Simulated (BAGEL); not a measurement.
**BH2BrF− (SMILES F[BH2-]Br) at HF/3-21G (density fitting with qzvpp-jkfit)**

What is the energy change on altering one bond length of BH2BrF− at HF/3-21G (density fitting with qzvpp-jkfit)? 

The calculation is run with BAGEL 1.2.2.

6 further runs of the same task are left out: 5 that didn't finish, 1 set aside as unsound or not needed.

### 1 The molecule

BH2BrF− has 5 atoms, charge -1, and is taken as a singlet. As SMILES, `F[BH2-]Br`. The shape is that of a GFN2-xTB optimisation.

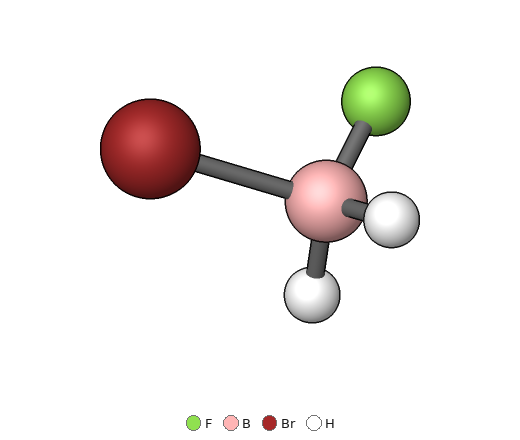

Viewed from a chosen angle; fluorine green, boron pink, bromine red, hydrogen white.

### 2 The energy at HF/3-21G (density fitting with qzvpp-jkfit)

Contents of job.json:

```json
{ "bagel" : [

{
  "title" : "molecule",
  "basis" : "3-21g",
  "df_basis" : "qzvpp-jkfit",
  "angstrom" : true,
  "geometry" : [
    { "atom" : "F", "xyz" : [   -0.683800,   -0.270840,    1.225160 ] },
    { "atom" : "B", "xyz" : [   -0.162710,    0.075960,   -0.027450 ] },
    { "atom" : "Br", "xyz" : [    1.752980,   -0.621580,   -0.142400 ] },
    { "atom" : "H", "xyz" : [   -0.113890,    1.281320,   -0.144390 ] },
    { "atom" : "H", "xyz" : [   -0.792580,   -0.464860,   -0.910920 ] }
  ]
},
{
  "title" : "hf",
  "charge" : -1
},
{
  "title" : "print",
  "file" : "orbitals.molden",
  "orbitals" : true
}

]}
```

Launch:

```
$ BAGEL_NUM_THREADS=1 BAGEL job.json > job.out
```

What it wrote:

```text
* using 1 threads per process

  ===============================================================
  ===============================================================

  *** Geometry ***

  { "atom" : "F", "xyz" : [     -1.292195,     -0.511813,      2.315217 ] },
  { "atom" : "B", "xyz" : [     -0.307477,      0.143544,     -0.051873 ] },
  { "atom" : "Br", "xyz" : [      3.312652,     -1.174616,     -0.269097 ] },
  { "atom" : "H", "xyz" : [     -0.215221,      2.421344,     -0.272858 ] },
  { "atom" : "H", "xyz" : [     -1.497759,     -0.878458,     -1.721389 ] },

  Number of auxiliary basis functions:      454

  Since a DF basis is specified, we compute 2- and 3-index integrals:
    o Being stored without compression. Storage requirement is 0.007 GB

  Number of basis functions:       44
  Number of electrons      :       51

    * METHOD: MOLECULE                             0.19

  *** RHF ***

  === Nuclear Repulsion ===
   144.5103027605

      * DIIS with orbital gradients will be used.

  === RHF iteration (3-21g) ===
      0      -2684.68095006          0.02212980           0.04
      1      -2684.74467508          0.01210526           0.04
      2      -2684.76335802          0.00125083           0.04
      3      -2684.76378302          0.00015940           0.04
      4      -2684.76379566          0.00005189           0.04
      5      -2684.76379654          0.00001045           0.04
      6      -2684.76379658          0.00000244           0.04
      7      -2684.76379659          0.00000059           0.04
      8      -2684.76379659          0.00000012           0.04
      9      -2684.76379659          0.00000004           0.04
     10      -2684.76379659          0.00000001           0.04
    * SCF iteration converged.

    * Permanent dipole moment:
           (   -0.957380,     0.316220,     0.128984) a.u.

    * METHOD: HF                                   0.61

    * METHOD: PRINT                                0.01

  ===============================================================
```

Run time: 1.1 s. Hardware: 1 thread of Intel Xeon Platinum 8259CL at 2.50GHz (Skylake/Cascade Lake), shared host.

### 3 The distorted shape at the same level

Contents of input.json:

```json
{ "bagel" : [

{
  "title" : "molecule",
  "basis" : "3-21g",
  "df_basis" : "qzvpp-jkfit",
  "angstrom" : "true",
  "geometry" : [
    { "atom" : "F", "xyz" : [      -0.368862,      -0.000427,       1.666900 ] },
    { "atom" : "B", "xyz" : [       0.152228,       0.346373,       0.414290 ] },
    { "atom" : "Br", "xyz" : [       2.067918,      -0.351167,       0.299340 ] },
    { "atom" : "H", "xyz" : [       0.201048,       1.551733,       0.297350 ] },
    { "atom" : "H", "xyz" : [      -0.792580,      -0.464860,      -0.910920 ] }
  ]
},

{ "title" : "hf", "charge" : -1 },

{ "title" : "print", "file" : "orbitals.molden", "orbitals" : "true" }

]}
```

Launch:

```
$ BAGEL_NUM_THREADS=1 BAGEL input.json > input.out
```

What it wrote:

```text
* using 1 threads per process

  ===============================================================
  ===============================================================

  *** Geometry ***

  { "atom" : "F", "xyz" : [     -0.697048,     -0.000807,      3.149984 ] },
  { "atom" : "B", "xyz" : [      0.287669,      0.654550,      0.782895 ] },
  { "atom" : "Br", "xyz" : [      3.907799,     -0.663609,      0.565671 ] },
  { "atom" : "H", "xyz" : [      0.379926,      2.932350,      0.561910 ] },
  { "atom" : "H", "xyz" : [     -1.497759,     -0.878458,     -1.721389 ] },

  Number of auxiliary basis functions:      454

  Since a DF basis is specified, we compute 2- and 3-index integrals:
    o Being stored without compression. Storage requirement is 0.007 GB

  Number of basis functions:       44
  Number of electrons      :       51

    * METHOD: MOLECULE                             0.20

  *** RHF ***

  === Nuclear Repulsion ===
   142.3117959245

      * DIIS with orbital gradients will be used.

  === RHF iteration (3-21g) ===
      0      -2684.61895301          0.02250146           0.04
      1      -2684.68425972          0.01268990           0.04
      2      -2684.70487407          0.00144667           0.04
      3      -2684.70552005          0.00022666           0.04
      4      -2684.70554387          0.00007418           0.04
      5      -2684.70554594          0.00001425           0.04
      6      -2684.70554602          0.00000327           0.04
      7      -2684.70554602          0.00000086           0.04
      8      -2684.70554602          0.00000021           0.04
      9      -2684.70554602          0.00000007           0.04
     10      -2684.70554602          0.00000002           0.04
     11      -2684.70554602          0.00000000           0.04
    * SCF iteration converged.

    * Permanent dipole moment:
           (   -1.500147,     0.012525,    -0.439510) a.u.

    * METHOD: HF                                   0.65

    * METHOD: PRINT                                0.01

  ===============================================================
```

Run time: 1.2 s. Hardware: 1 thread of Intel Xeon Platinum 8259CL at 2.50GHz (Skylake/Cascade Lake), shared host.

### 4 Summary of results

At HF/3-21G (density fitting with qzvpp-jkfit):

| quantity | value |
| --- | --- |
| first shape: total energy | -2684.76380 Eh |
| first shape: HOMO energy | -4.35 eV |
| first shape: LUMO energy | 12.63 eV |
| first shape: HOMO–LUMO gap (to an unbound level, set by the basis) | 16.98 eV |
| distorted shape: total energy | -2684.70555 Eh |
| distorted shape: HOMO energy | -3.80 eV |
| distorted shape: LUMO energy | 11.21 eV |
| distorted shape: HOMO–LUMO gap (to an unbound level, set by the basis) | 15.01 eV |
| energy change with the B2–H5 bond stretched from 1.212 to 1.819 Å | 1.585 eV |

In words: With the B2–H5 bond stretched from 1.212 to 1.819 Å the energy rises by 1.59 eV (37 kcal/mol). The first shape isn't relaxed at this level, so the change isn't measured from a minimum.
